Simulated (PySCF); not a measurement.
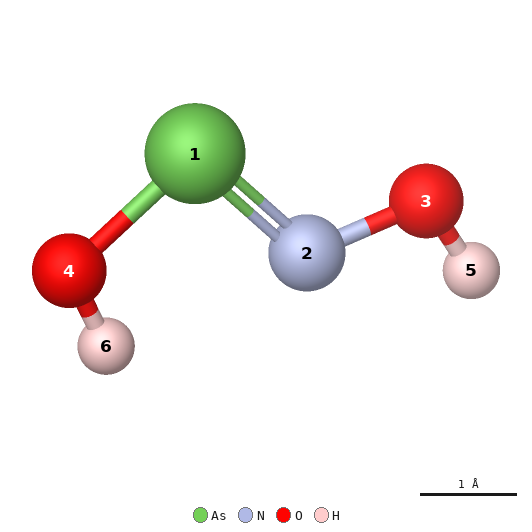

Atoms carry their numbers in the input. The computed structure is the end point of a PBE/def2-SVP optimisation.

Give the bond lengths.

```
  bond  length (Å)   order
As1–N2       1.764  double
As1–O4       1.802  single
 N2–O3       1.381  single
 O3–H5       0.977  single
 O4–H6       0.985  single
```

Cost: the run behind this (6 atoms in its input) needed 74 s of wall time on 4 threads (processor not recorded).
